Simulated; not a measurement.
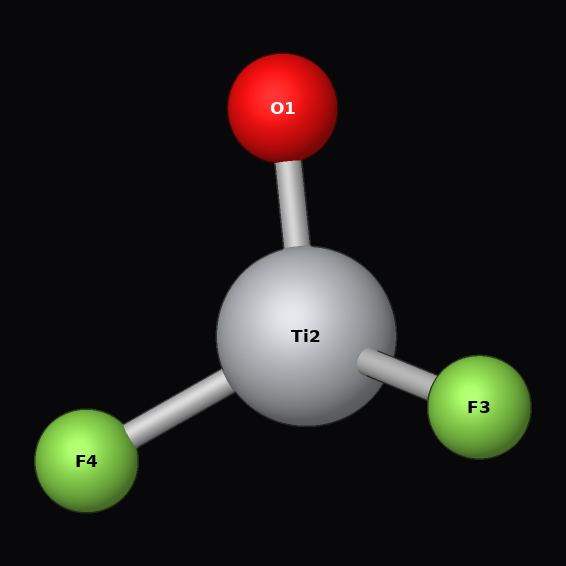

The questions are on Mulliken charges. The species is neutral and a spin singlet. The computed structure is the end point of a PBE-D4/def2-SVP optimisation. No frequency run is at hand to confirm it as a minimum. Method: RKS PBE-D4/def2-SVP.

Give the Mulliken charges atom by atom.

```
atom  value (e)
  O1      −0.36
 Ti2       1.10
  F3      −0.37
  F4      −0.37
```

Mulliken values depend strongly on the basis set and can even reverse the polarity of a bond.

Cost: the run behind this (4 atoms in its input) took 42 s (wall time) on 2 threads of Arm Neoverse V1. The host was shared, and the program was a development build.
